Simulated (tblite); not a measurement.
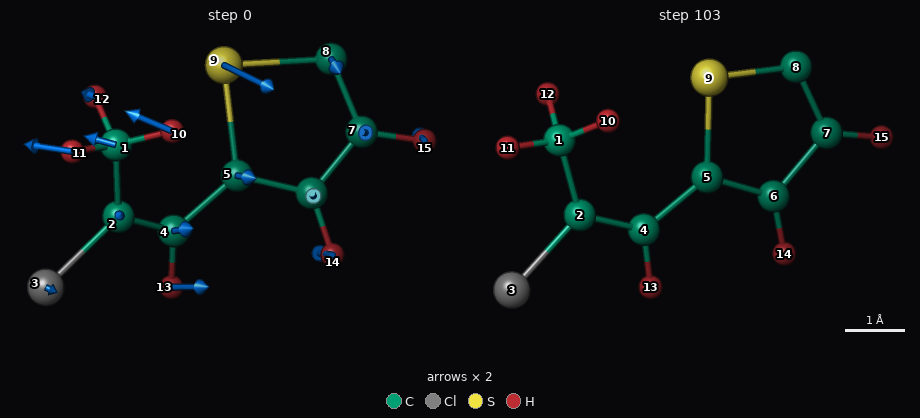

The structure of C7H6ClS (multiplicity 2) before (left) and after (right) a relaxation, at one scale. The blue arrows give the displacements, 2 times their true length.

A ball-and-stick model, seen at a tilt.

Computed with tblite, GFN2-xTB geometry optimisation, gas phase. 

**What changed between the two?**

S9 moves most after the best rigid fit: 0.79 Å. By element the largest moves are S 0.79 Å, H 0.57 Å, C 0.30 Å, Cl 0.12 Å. Some distances before and after: C8–S9 1.875 → 1.695 Å, C5–S9 1.895 → 1.756 Å, C6–C7 1.361 → 1.416 Å, C5–C6 1.339 → 1.376 Å. Bond angles that change, for instance: C6–C7–C8 117.0° → 110.2°, C5–C4–H13 120.0° → 113.7°, C2–C4–C5 121.8° → 127.7°. Among other motions, torsion angles change about C4–C5 by about 30°. Over 103 geometry steps the energy falls by 0.830 eV. Cost: 0.91 s on 1 thread of Arm Neoverse V1, with other jobs on the host.
